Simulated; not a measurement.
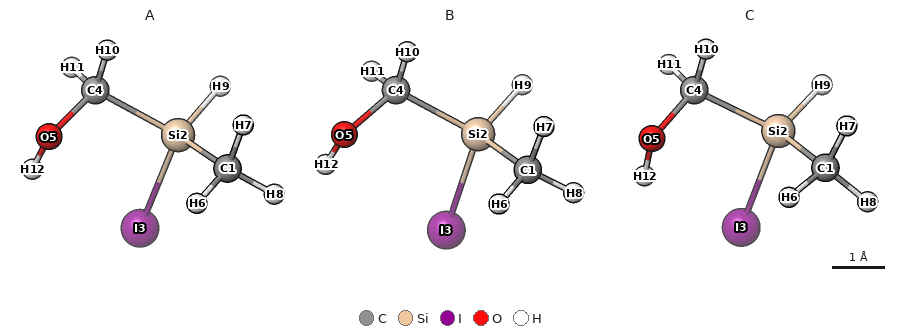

3 geometries from one relaxation of C2H7IOSi, in shuffled order. The picture is a ball-and-stick view, seen from a free direction.

The run was meant to prepare an end point of a later path (torsion) calculation, from a guessed geometry; whether the relaxed structure still is that end point isn't judged here.

These are results of an electronic-structure code, RKS PBE-D4/def2-SVP, not measurements. Set-up: no spin polarisation; force threshold 0.015 eV/Å; at most 40 steps.

> Order the frames from highest to lowest energy.

B, A, C. They are steps 0, 1, 6, at +49.4 kJ/mol, +8.61 kJ/mol relative to the last. H12 moves most after the best rigid fit: 0.43 Å. By element the largest moves are H 0.43 Å, O 0.17 Å, I 0.14 Å, C 0.09 Å, Si 0.08 Å. Near-neighbour distances that change, for instance: C4–H10 1.022 → 1.113 Å, C1–Si2 1.811 → 1.878 Å, C1–H8 1.053 → 1.107 Å, Si2–I3 2.445 → 2.499 Å. Bond angles that change, for instance: O5–C4–H11 103.7° → 113.5°, H10–C4–H11 112.6° → 106.2°, H6–C1–H7 103.4° → 108.5°. Over 6 geometry steps the energy falls by 49.4 kJ/mol. The largest force component goes from 4.4 to 0.011 eV/Å. The run took 33 s on 2 threads of Intel(R) Xeon(R) Platinum 8259CL CPU @ 2.50GHz (Skylake/Cascade Lake), on a shared host, peak memory 0.2 GiB.
